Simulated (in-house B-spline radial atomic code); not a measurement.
The dysprosium ion Dy³⁺ in the configuration [Xe] 4f9. It is put inside a hard spherical wall of varying radius. All numbers are computed, not measured: non-relativistic LDA (Slater, VWN5), spherical fractional occupations, point nucleus, hard spherical wall, basis-set limit (an in-house B-spline radial code). The runs are spin-unpolarised. Wanted, and plotted below: the energy of other fillings against the starting one at the same radius, on a scale that is linear within ±10 eV and logarithmic beyond.

Against 4f9: 4d10 4f10 5s2 5p5 lies 14.7 eV above it at 7.04 bohr and crosses it between 1.95 and 1.22 bohr, ending at −144.0 eV at 1.22 bohr; 4d9 4f10 5s2 5p6 lies 148.8 eV above it at 7.04 bohr and never crosses it, ending at 159.9 eV at 1.22 bohr. At the tightest wall the lowest of the fillings run is 4d10 4f10 5s2 5p5; others weren't tried.

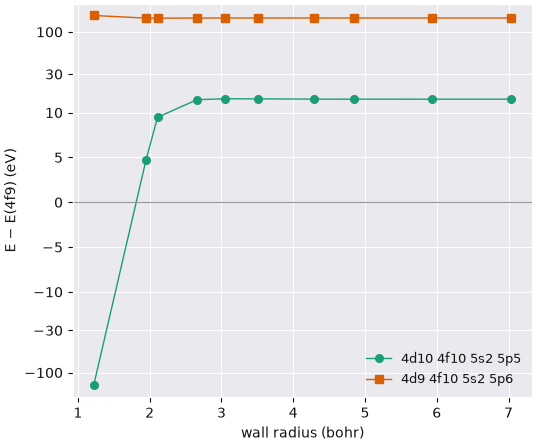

Cost: 30 timed runs behind this took 0.04 to 0.11 s of wall time each (median 0.05 s), on one thread (processor not recorded).
